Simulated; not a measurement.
# C$_{4}$H$_{11}$NSi: one change and its effect

System: C$_{4}$H$_{11}$NSi.
Method of run A: RKS PBE0-D4/def2-TZVPP.

The geometry comes from this level: PBE0-D4/def2-TZVP. Text and figures count atoms from 1; the logs count them from 0 in places.

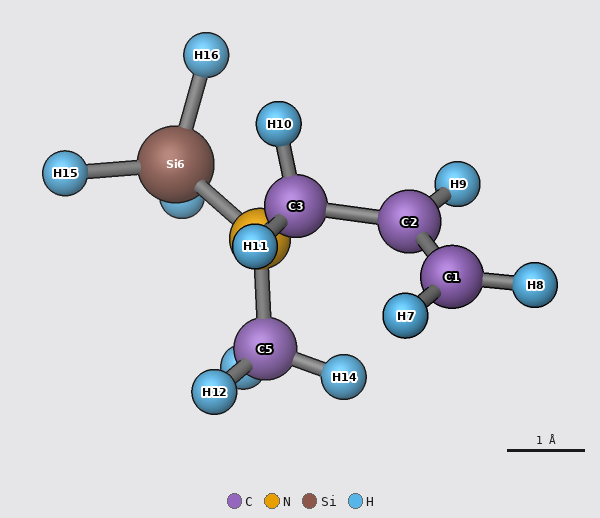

Figure 1. The input geometry (ball-and-stick view, seen at a tilt; atoms are numbered from 1 in the order of the input).

Input, run A:
```yaml
crystal:
  periodic: [false, false, false]
  atoms:
    - {symbol: C, position_ang: [-0.635660, -0.716522, -2.609939]}
    - {symbol: C, position_ang: [-0.447102, 0.204219, -1.676612]}
    - {symbol: C, position_ang: [0.620215, 0.144456, -0.628550]}
    - {symbol: N, position_ang: [0.076557, 0.211676, 0.713728]}
    - {symbol: C, position_ang: [-0.697797, -0.946030, 1.101246]}
    - {symbol: Si, position_ang: [0.798119, 1.212887, 1.909372]}
    - {symbol: H, position_ang: [-0.005362, -1.599335, -2.665501]}
    - {symbol: H, position_ang: [-1.416621, -0.621921, -3.355588]}
    - {symbol: H, position_ang: [-1.097731, 1.075257, -1.630259]}
    - {symbol: H, position_ang: [1.297802, 0.994931, -0.768646]}
    - {symbol: H, position_ang: [1.221547, -0.766930, -0.774378]}
    - {symbol: H, position_ang: [-0.090218, -1.862542, 1.145925]}
    - {symbol: H, position_ang: [-1.142279, -0.788717, 2.086386]}
    - {symbol: H, position_ang: [-1.512443, -1.123770, 0.392165]}
    - {symbol: H, position_ang: [2.014365, 0.640608, 2.568204]}
    - {symbol: H, position_ang: [1.203574, 2.484088, 1.253971]}
    - {symbol: H, position_ang: [-0.205962, 1.457346, 2.978378]}
basis:
  gaussian: {orbitals: def2-TZVPP}
hamiltonian: {xc: pbe0, dispersion: d4}
output: {orbitals: {seedname: orbitals}}
```

Launched with:
```bash
dft run in.yaml --threads 4 --pin off --events-out ev --progress --plain --max-ram 11315MiB
```

Hardware: 4 threads of Arm Neoverse V1, 23 GiB of memory available, shared host.

Output (run A):
```
Functional definition: PBE0
  parameter a = 0.25
  parameter kappa = 0.804
  parameter beta = 0.06672455060314922
  exchange = (1 - a)*pbe_x(kappa = kappa, mu = beta*pi^2/3) + a*exact_x
  correlation = pbe_c(beta = beta)
1815 factors; their error is unknown
mean field evaluation 1: about -13675.7120 eV, gradient 6.8e1 eV
mean field evaluation 2: about -13665.2291 eV, gradient 9.4e1 eV
mean field evaluation 4: about -13686.3744 eV, gradient 5.8e0 eV
mean field evaluation 8: about -13686.4459 eV, gradient 1.7e-1 eV
mean field evaluation 16: about -13686.4545 eV, gradient 2.1e-4 eV
mean field -13686.45446071 eV, -502.9679244190 hartree, gradient 5.0e-5 eV, S^2 0.000000; 0 other end points of the search recorded, 0 dependent functions left out
reference -13686.45450062 eV, -502.9679258857 hartree; 28, 28 occupied and 323, 323 virtual orbitals, 1815 factors
Total energy: -13686.78612005 eV, -502.9801126749 hartree
```

For run B the input was changed thus:
```diff
-  gaussian: {orbitals: def2-TZVPP}
+  gaussian: {orbitals: "def2-QZVPP.json"}
```

What does this change do to the results?

The total energy of run B is 14.0 kcal/mol lower, which measures the change of settings and not a stability. The LUMO goes from 0.00 to −0.07 eV. The basis functions go from 351 to 685. On the same kind of shared host run B took about 3 times as long.

Output (run B):
```
Functional definition: PBE0
  parameter a = 0.25
  parameter kappa = 0.804
  parameter beta = 0.06672455060314922
  exchange = (1 - a)*pbe_x(kappa = kappa, mu = beta*pi^2/3) + a*exact_x
  correlation = pbe_c(beta = beta)
1938 factors; their error is unknown
mean field evaluation 1: about -13674.9989 eV, gradient 7.3e1 eV
mean field evaluation 2: about -13661.4033 eV, gradient 1.0e2 eV
mean field evaluation 4: about -13686.9584 eV, gradient 6.8e0 eV
mean field evaluation 8: about -13687.0545 eV, gradient 2.5e-1 eV
mean field evaluation 16: about -13687.0599 eV, gradient 1.7e-4 eV
mean field -13687.05985395 eV, -502.9901722101 hartree, gradient 3.6e-5 eV, S^2 0.000000; 0 other end points of the search recorded, 0 dependent functions left out
reference -13687.05990433 eV, -502.9901740617 hartree; 28, 28 occupied and 657, 657 virtual orbitals, 1938 factors
Total energy: -13687.39152376 eV, -503.0023608509 hartree
```

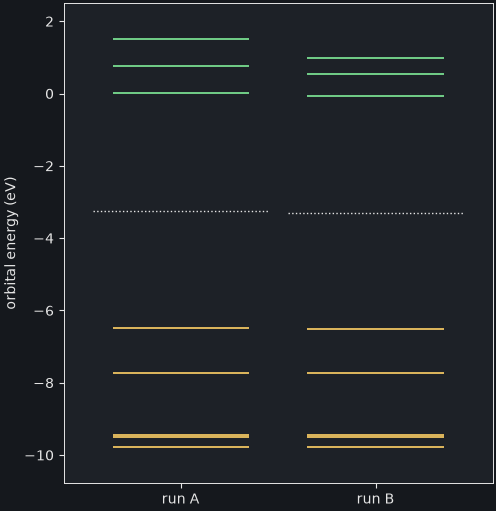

Figure 2. The five highest filled and three lowest empty orbital energies of the two runs; the dotted lines part filled from empty levels. The HOMO–LUMO gap is 6.50 eV in run A and 6.44 eV in run B.

The two runs side by side:

| quantity | run A | run B |
| --- | --- | --- |
| outcome | converged | converged |
| total energy (hartree) | −502.980113 | −503.002361 |
| HOMO (eV) | −6.49 | −6.51 |
| LUMO (eV) | 0.00 | −0.07 |
| basis functions | 351 | 685 |
| wall time (shared host) | 7.5 s | 23 s |
